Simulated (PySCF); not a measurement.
**HCl: geometry relaxation**

The run: geometry relaxation of HCl. Method and program: RKS PBE0-D4/def2-TZVP, density fitting (PySCF 2.14.0).

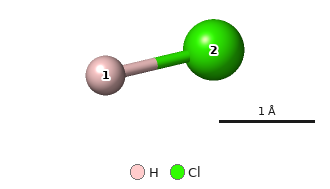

**Figure 1.** The input geometry (ball-and-stick view, seen at a tilt; atoms are numbered from 1 in the order of the input). Bond lengths as drawn: Cl–H 1.30 Å.

**Input**
```python
import json, numpy as np
from pyscf import gto, scf, dft, mp, cc
EV, BOHR = 27.211386245988, 0.529177210903
mol = gto.M(atom="""
H 1.012127 0.989345 1.267273
Cl -0.248626 1.271363 1.368669
""", basis="def2-tzvp", charge=0, spin=0, max_memory=7225, verbose=0)
def mean_field(mol, dm=None):
    mf = dft.RKS(mol, xc="pbe0").density_fit()
    mf.conv_tol = 1e-9; mf.grids.level = 4
    mf.kernel(dm0=dm)
    if not mf.converged: mf = mf.newton().run(mf.mo_coeff, mf.mo_occ)
    assert mf.converged
    return mf
def d4(mol):
    from pyscf.dispersion.dftd4 import DFTD4Dispersion
    real = gto.M(atom=[(mol.atom_pure_symbol(i), mol.atom_coord(i)) for i in range(2)], unit='B', charge=mol.charge, spin=None, basis='def2-svp', verbose=0)
    r = DFTD4Dispersion(real, xc="pbe0", atm=True).get_dispersion(grad=True); return r["energy"], r["gradient"]
def energy_and_gradient(mol, dm=None):
    mf = mean_field(mol, dm); e, g = d4(mol)
    return mf, (mf.e_tot + e) * EV, (mf.nuc_grad_method().kernel()[:2] + g) * EV / BOHR
out = {}
# rational-function steps on a BFGS-updated Hessian; the first Hessian (eV/A^2) comes from GFN2-xTB
H = np.load("h0.npy"); x = mol.atom_coords(unit="A").ravel(); dm = old = None; trust = 0.2; steps = []
for it in range(90):
    mol.set_geom_(x.reshape(-1, 3), unit="A"); mf, e, g = energy_and_gradient(mol, dm); g = g.ravel(); dm = mf.make_rdm1()
    print(f"relax step {it + 1}: E = {e:.6f} eV, largest force component {abs(g).max():.4f} eV/A", flush=True); steps.append([e, x.reshape(-1, 3).tolist(), (-g).reshape(-1, 3).tolist()])
    if abs(g).max() < 0.008: out['converged'] = True; break
    if old is not None:
        s, z = x - old[0], g - old[1]
        if s @ z > 1e-8: H = H + np.outer(z, z) / (s @ z) - np.outer(H @ s, H @ s) / (s @ H @ s)
        trust = max(0.03, trust / 2) if e > old[2] + 1e-4 else min(0.35, trust * 1.3)
    w, V = np.linalg.eigh(H); w = np.maximum(abs(w), 0.08); f = V.T @ g; M = np.diag(np.append(w, 0.0)); M[-1, :-1] = M[:-1, -1] = f
    dx = V @ (-f / (w - np.linalg.eigvalsh(M)[0])); big = np.linalg.norm(dx.reshape(-1, 3), axis=1).max(); dx *= min(1, trust / big)
    old = (x, g, e); x = x + dx
out.update(energy=e, forces=steps[-1][2], positions=steps[-1][1], steps=steps)
out['s2'] = mf.spin_square()[0]; out['nelec'] = mol.nelec
print(f"Total energy {out['energy']:.6f} eV, <S^2> {out['s2']:.4f}")
json.dump(out, open("out.json", "w"), default=float)
```

Run as:
```bash
OMP_NUM_THREADS=4 python run.py
```

**Output**
```
relax step 1: E = -12535.317021 eV, largest force component 0.5116 eV/A
relax step 2: E = -12535.320275 eV, largest force component 0.2856 eV/A
relax step 3: E = -12535.321561 eV, largest force component 0.0130 eV/A
relax step 4: E = -12535.321564 eV, largest force component 0.0003 eV/A
```

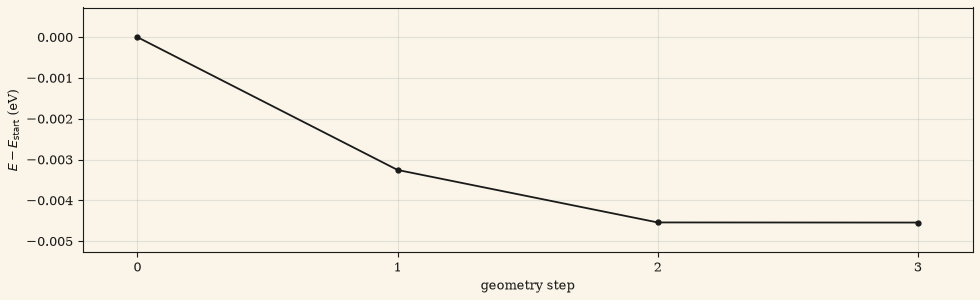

**Figure 2.** Progress of the relaxation, step by step (the first geometry is step 0 here and step 1 in the log). The largest moves after the best rigid fit, 0.009 Å, are those of H1 and Cl2. Largest moves by element: H 0.009 Å, Cl 0.009 Å. Distances before and after: H1–Cl2 1.296 → 1.279 Å. After 3 geometry steps the energy has fallen by 0.005 eV. The largest force component goes from 0.51 to 0.00033 eV/Å. (Atoms are counted from 1 in the order of the input.)

```
Total energy -12535.321564 eV, <S^2> 0.0000
```

**Trajectory as extended XYZ (Å, eV, eV/Å), 4 frames, from step=1 to step=4**
```
2
Properties=species:S:1:pos:R:3:forces:R:3 step=1 energy=-12535.31702
H     1.0121    0.9893    1.2673   -0.5115   0.1144   0.0411
Cl   -0.2486    1.2714    1.3687    0.5116  -0.1144  -0.0411
2
Properties=species:S:1:pos:R:3:forces:R:3 step=2 energy=-12535.32028
H     0.9996    0.9920    1.2683    0.2856  -0.0640  -0.0230
Cl   -0.2359    1.2687    1.3678   -0.2856   0.0640   0.0230
2
Properties=species:S:1:pos:R:3:forces:R:3 step=3 energy=-12535.32156
H     1.0042    0.9909    1.2679   -0.0130   0.0029   0.0010
Cl   -0.2403    1.2697    1.3682    0.0130  -0.0029  -0.0010
2
Properties=species:S:1:pos:R:3:forces:R:3 step=4 energy=-12535.32156
H     1.0042    0.9909    1.2680   -0.0003   0.0001   0.0000
Cl   -0.2399    1.2696    1.3683    0.0003  -0.0001   0.0000
```

**Summary**

- outcome: converged
- total energy: −12535.3216 eV
- largest force (length of the vector) at the end: under 0.001 eV/Å
- hardware: 4 threads of AMD EPYC, 23 GiB of memory available, shared host
- wall time: 1.4 s (CPU time 3.9 s)
- peak memory: 0.35 GiB
